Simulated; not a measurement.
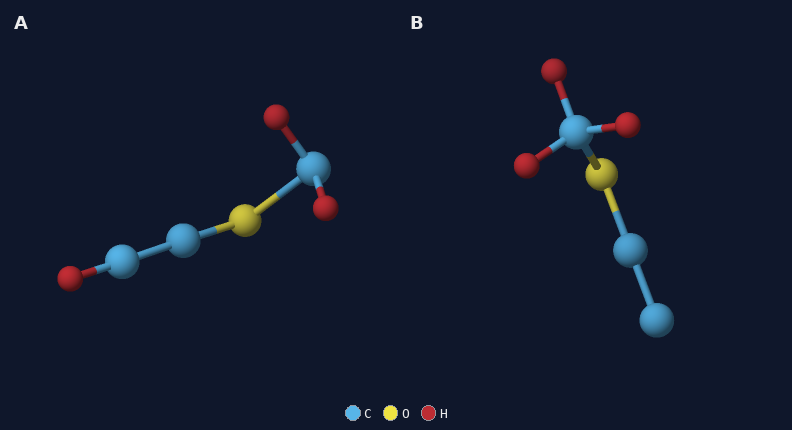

2 stationary structures of one formula. The species has charge −1 and is a spin singlet. Geometries: PBE0-D4/def2-TZVPD. Electronic energies: RHF-CCSD(T) (frozen core)/def2-TZVPPD, without zero-point energy. No frequency run is at hand to confirm each as a minimum. Each is one conformer, not always the lowest.

**Which is lowest in energy, and by how much?**

B is lowest (Cs); A lies 18.2 kcal/mol above it (Cs).

Timing: of two timed runs behind this (CCSD(T)/def2-TZVPPD), the shorter took 71 s of wall time and the longer 72 s, on 2 threads of Arm Neoverse V1. Shared hosts; development build.
